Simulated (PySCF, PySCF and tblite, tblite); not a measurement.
# 2-chloro-6-methylaniline (C₇H₈ClN): a path driven as rotation about a bond, and NMR exchange, part 2 of 2

PySCF and tblite. Atoms count from 0.

## 8. Shieldings: PBE0/pcSseg-1

What the job is given:

```
{"job": {"kind": "nmr", "xc": "PBE0", "basis": "pcSseg-1", "pop": false}, "charge": 0, "multiplicity": 1}
C     -2.077142    -0.004273    -0.185460
C     -0.604880    -0.256503    -0.109544
C     -0.070056    -1.516677    -0.336269
C      1.293508    -1.739437    -0.263615
C      2.152346    -0.698709     0.039165
C      1.622467     0.558730     0.265735
Cl     2.690952     1.877540     0.647659
C      0.252007     0.803559     0.197265
N     -0.313174     2.090789     0.427174
H     -2.285967     0.751740    -0.939031
H     -2.615047    -0.915599    -0.431187
H     -2.437312     0.381467     0.765598
H     -0.733118    -2.335684    -0.573403
H      1.692805    -2.725988    -0.442835
H      3.217888    -0.855925     0.099612
H     -0.060216     2.417547     1.356286
H      0.080527     2.762166    -0.227242
```

Output:

```text
coarse grid: 15248 points
cycle   1  E = -785.8134451624  dE =  1.542e+00  |g| = 4.633e-01  |ddm| = 4.229e+00
cycle   2  E = -785.7879590875  dE =  2.549e-02  |g| = 5.741e-01  |ddm| = 1.331e+00
cycle   3  E = -785.8639364198  dE = -7.598e-02  |g| = 1.188e-01  |ddm| = 7.818e-01
cycle   4  E = -785.8674607300  dE = -3.524e-03  |g| = 4.088e-02  |ddm| = 1.915e-01
cycle   5  E = -785.8678672230  dE = -4.065e-04  |g| = 1.151e-02  |ddm| = 6.111e-02
cycle   6  E = -785.8678962017  dE = -2.898e-05  |g| = 2.252e-03  |ddm| = 1.508e-02
cycle   7  E = -785.8678971735  dE = -9.718e-07  |g| = 9.887e-04  |ddm| = 4.122e-03
final grid: 144176 points
cycle   8  E = -785.9174589624  dE = -4.391e-05  |g| = 8.758e-03  |ddm| = 6.290e-02
cycle   9  E = -785.9174535478  dE =  5.415e-06  |g| = 9.785e-03  |ddm| = 2.366e-02
cycle  10  E = -785.9174777870  dE = -2.424e-05  |g| = 1.402e-03  |ddm| = 1.394e-02
cycle  11  E = -785.9174782039  dE = -4.168e-07  |g| = 4.942e-04  |ddm| = 2.056e-03
cycle  12  E = -785.9174782685  dE = -6.460e-08  |g| = 1.066e-04  |ddm| = 5.860e-04
cycle  13  E = -785.9174782712  dE = -2.768e-09  |g| = 2.384e-05  |ddm| = 1.687e-04
cycle  14  E = -785.9174782713  dE = -1.176e-10  |g| = 8.562e-06  |ddm| = 2.982e-05
converged SCF energy = -785.9174782713

GIAO shielding tensors (ppm)
atom      isotropic    diamagn.    paramagn.     s11        s22        s33       span
  0 C      163.018     243.305     -80.287    149.490    159.601    179.963     30.473
  1 C       38.026     258.961    -220.935    -55.739      6.209    163.608    219.347
  2 C       53.387     250.704    -197.317    -48.288     49.863    158.586    206.874
  3 C       54.789     255.149    -200.360    -52.466     42.605    174.229    226.695
  4 C       55.194     250.650    -195.456    -40.997     50.978    155.601    196.598
  5 C       39.366     256.496    -217.130    -49.928     60.800    107.227    157.155
  6 Cl     745.929    1146.790    -400.860    575.712    706.039    956.037    380.325
  7 C       40.527     246.919    -206.392    -51.381     37.183    135.780    187.161
  8 N      215.461     312.241     -96.780    183.356    219.770    243.256     59.900
  9 H       28.660      28.268       0.392     23.315     28.424     34.241     10.926
 10 H       29.728      29.152       0.576     24.491     28.964     35.730     11.239
 11 H       28.659      28.269       0.390     23.312     28.427     34.238     10.926
 12 H       24.325      32.239      -7.914     20.467     24.408     28.098      7.631
 13 H       24.376      30.080      -5.704     20.894     25.367     26.866      5.972
 14 H       24.207      30.628      -6.421     19.547     24.067     29.007      9.460
 15 H       29.511      30.101      -0.590     23.296     26.804     38.432     15.137
 16 H       29.511      30.101      -0.590     23.295     26.805     38.432     15.137
```

Run time: 28 s. Hardware: 1 thread of Intel Xeon 6975P-C, shared host; peak memory 0.9 GiB.

Key values: HOMO -7.08 eV, LUMO -0.38 eV; dipole 0.68 D.

The fields below are evaluated on a grid from the run's orbitals.

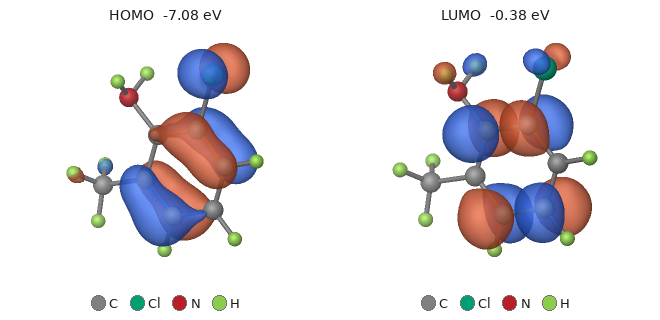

PBE0/pcSseg-1 orbitals near the gap, drawn at the value that encloses 70 % of each; the two colours are the two signs.

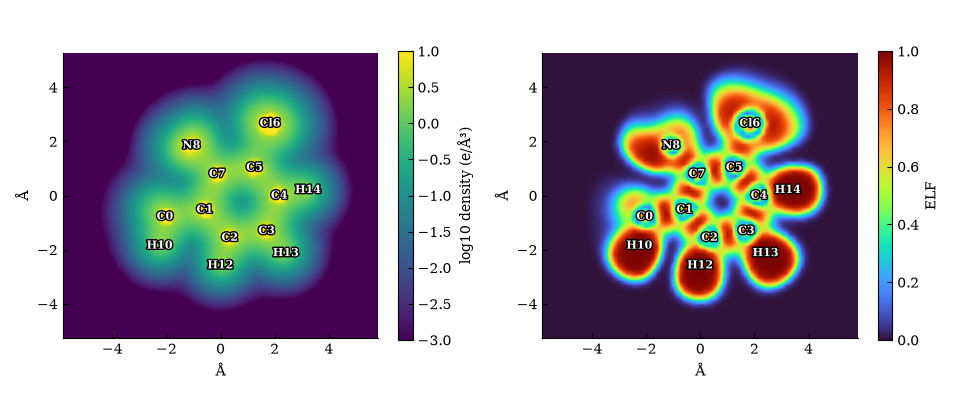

Density (left) and ELF (right) in a plane through or near 13 of the atoms.

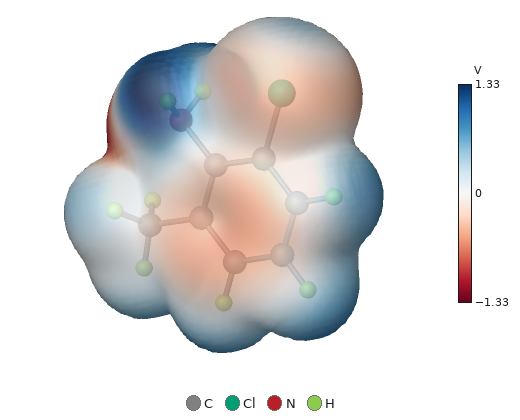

Electrostatic potential on the surface of density 0.002 e/bohr³; red is low, blue high. It runs from -1.13 V near N8 to 1.33 V near H15.

## 9. Single-point energy, saddle of leg 1: PBE0/pcSseg-1

What the job is given:

```
{"job": {"kind": "sp", "xc": "PBE0", "basis": "pcSseg-1", "pop": false}, "charge": 0, "multiplicity": 1}
C     -2.096284    -0.029381    -0.192646
C     -0.616835    -0.261519    -0.111667
C     -0.077734    -1.519472    -0.337549
C      1.287246    -1.731906    -0.262545
C      2.137193    -0.684815     0.040826
C      1.605461     0.573867     0.267543
Cl     2.658104     1.884501     0.646267
C      0.234191     0.806668     0.196408
N     -0.240102     2.127062     0.441608
H     -2.328775     0.712988    -0.957405
H     -2.616432    -0.950798    -0.438805
H     -2.481179     0.340584     0.758664
H     -0.736889    -2.341816    -0.575075
H      1.691432    -2.716586    -0.440954
H      3.203305    -0.833446     0.103148
H     -0.740518     2.485474    -0.365942
H     -0.882184     2.138596     1.228125
```

Output:

```text
coarse grid: 15248 points
cycle   1  E = -785.8099515166  dE =  1.552e+00  |g| = 4.527e-01  |ddm| = 4.243e+00
cycle   2  E = -785.7996902608  dE =  1.026e-02  |g| = 5.145e-01  |ddm| = 1.261e+00
cycle   3  E = -785.8595088357  dE = -5.982e-02  |g| = 1.106e-01  |ddm| = 6.345e-01
cycle   4  E = -785.8624647014  dE = -2.956e-03  |g| = 4.239e-02  |ddm| = 1.817e-01
cycle   5  E = -785.8629094597  dE = -4.448e-04  |g| = 1.121e-02  |ddm| = 6.295e-02
cycle   6  E = -785.8629363216  dE = -2.686e-05  |g| = 2.410e-03  |ddm| = 1.501e-02
cycle   7  E = -785.8629373708  dE = -1.049e-06  |g| = 1.004e-03  |ddm| = 4.715e-03
final grid: 144176 points
cycle   8  E = -785.9129116679  dE = -5.340e-05  |g| = 9.174e-03  |ddm| = 8.015e-02
cycle   9  E = -785.9129060431  dE =  5.625e-06  |g| = 1.023e-02  |ddm| = 2.383e-02
cycle  10  E = -785.9129322879  dE = -2.624e-05  |g| = 1.364e-03  |ddm| = 1.364e-02
cycle  11  E = -785.9129326779  dE = -3.900e-07  |g| = 5.082e-04  |ddm| = 2.122e-03
cycle  12  E = -785.9129327459  dE = -6.799e-08  |g| = 1.119e-04  |ddm| = 5.935e-04
cycle  13  E = -785.9129327489  dE = -3.000e-09  |g| = 2.596e-05  |ddm| = 1.798e-04
cycle  14  E = -785.9129327491  dE = -1.414e-10  |g| = 9.001e-06  |ddm| = 2.926e-05
converged SCF energy = -785.9129327491
```

Run time: 12 s. Hardware: 1 thread of Intel Xeon 6975P-C, shared host; peak memory 0.7 GiB.

In short: HOMO -6.93 eV, LUMO -0.36 eV; dipole 3.11 D.

## 10. Barriers, rates and exchange

What the job is given:

```
{"job": {"smiles": "Cc1cccc(Cl)c1N", "charge": 0, "mult": 1, "motion": "rotation", "what": "aryl amine", "atoms": [7, 8], "drives": [{"terms": [["t", [5, 7, 8, 15], 0.25], ["t", [5, 7, 8, 16], 0.25], ["t", [1, 7, 8, 15], 0.25], ["t", [1, 7, 8, 16], 0.25]], "by": 180, "n": 12}], "flip": [7, 8], "study": "path", "level": {"kind": "nmr", "xc": "PBE0", "basis": "pcSseg-1"}, "fields": [200, 360, 500], "first": 5, "seed": 193, "kind": "path"}, "charge": 0, "multiplicity": 1}
C     -2.152145    -0.123880    -0.097969
C     -0.662173    -0.302318    -0.076880
C     -0.089784    -1.538163    -0.322275
C      1.282918    -1.718580    -0.294975
C      2.108253    -0.644108    -0.018029
C      1.546043     0.593707     0.223026
Cl     2.594040     1.944660     0.558449
C      0.163757     0.800464     0.200783
N     -0.368891     2.029724     0.512471
H     -2.452427     0.555445    -0.897576
H     -2.644821    -1.077983    -0.262828
H     -2.500854     0.288008     0.848364
H     -0.732924    -2.379117    -0.537068
H      1.709624    -2.690342    -0.486976
H      3.180441    -0.760184     0.007587
H      0.288609     2.794640     0.499660
H     -1.276663     2.240058     0.134327
```

Output:

```text
stationary points (kcal/mol above the start)
  n  kind          group   xTB      DFT    lowest mode
  0  minimum      C1       0.00     0.00     106.4
  1  saddle       Cs       9.26     8.59    -312.7
  2  saddle       Cs       7.25     5.74    -327.1
  3  minimum      C1      -0.00     0.00     106.4

GFN2-xTB energies: T/K, barrier G, reaction G (kcal/mol), k forward, k back (1/s)
 150.00     6.36    -0.00   1.68e+03   1.66e+03
 200.00     6.27    -0.00   5.83e+05   5.78e+05
 250.00     6.21    -0.00   1.95e+07   1.94e+07
 298.15     6.17    -0.00   1.88e+08   1.87e+08
 350.00     6.16    -0.00   1.06e+09   1.06e+09
 400.00     6.17    -0.00   3.68e+09   3.66e+09
 500.00     6.24    -0.00   2.07e+10   2.06e+10

PBE0/pcSseg-1 + D3(BJ) energies: T/K, barrier G, reaction G (kcal/mol), k forward, k back (1/s)
 150.00     4.85    -0.00   2.71e+05   2.69e+05
 200.00     4.76    -0.00   2.63e+07   2.61e+07
 250.00     4.69    -0.00    4.1e+08   4.08e+08
 298.15     4.66    -0.00    2.4e+09   2.39e+09
 350.00     4.64    -0.00   9.25e+09   9.21e+09
 400.00     4.65    -0.00   2.42e+10   2.42e+10
 500.00     4.72    -0.00   9.22e+10    9.2e+10
```

Barriers by level (kcal/mol; entropies in cal/(mol K)). Zero-point and thermal terms come from xTB in every row. ΔG‡ leaves symmetry out; the rate counts one path and all 2 saddles; effective ΔG‡, where given, is the barrier that would give that rate by Eyring's equation alone:

```
                 level   ΔE‡  with zero-point   ΔH‡  ΔS‡  ΔG‡ (298 K)  ΔE of reaction  k at 298 K (1/s)  effective ΔG‡
              GFN2-xTB  7.25             6.65  6.58  1.4         6.17            0.00           1.9e+08           6.17
PBE0/pcSseg-1 + D3(BJ)  5.74             5.14  5.07  1.4         4.66            0.00           2.4e+09           4.66
```

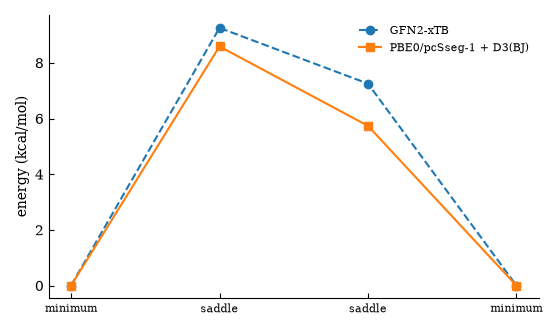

The xTB stationary points, at both levels.

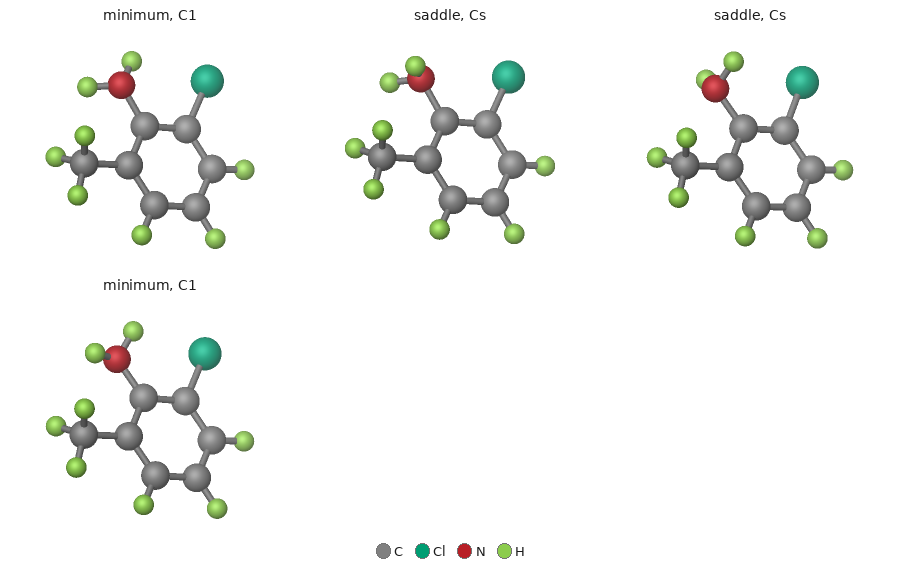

The stationary points in order.

Sites that the driver pairs across this motion, and where their lines would merge (no couplings; faster rotations or exchange between molecules can average them sooner):

```
nucleus  sites: shielding (ppm)  proton frequency (MHz)  spread (Hz)  coalescence (K)  lines at 298 K
     1H  H15: 27.23; H16: 28.36                     200          226              112               1
     1H  H15: 27.23; H16: 28.36                     360          407              114               1
     1H  H15: 27.23; H16: 28.36                     500          566              116               1
```

## 11. Summary of results

The summary covers parts 1 to 2.

```
                        quantity                              value
barrier (PBE0/pcSseg-1 + D3(BJ))   ΔE‡ 5.7, ΔG‡(298 K) 4.7 kcal/mol
              barrier (GFN2-xTB)                   ΔE‡ 7.2 kcal/mol
                   rate at 298 K                        2.4e+09 s⁻¹
                 end of the path  the start, renumbered or mirrored
           coalescence of 1H H15                   116 K at 500 MHz
```

DFT puts the top 5.7 kcal/mol above the start (xTB: 7.2); the rate from the DFT barrier is 2.4e+09 s⁻¹ at 298 K. An error of 1.4 kcal/mol changes that rate tenfold. The 1H lines of H15 and its partners, 566 Hz apart at 500 MHz, merge at 116 K, so by this path alone the exchange at 298 K is fast for them; other paths were not followed.
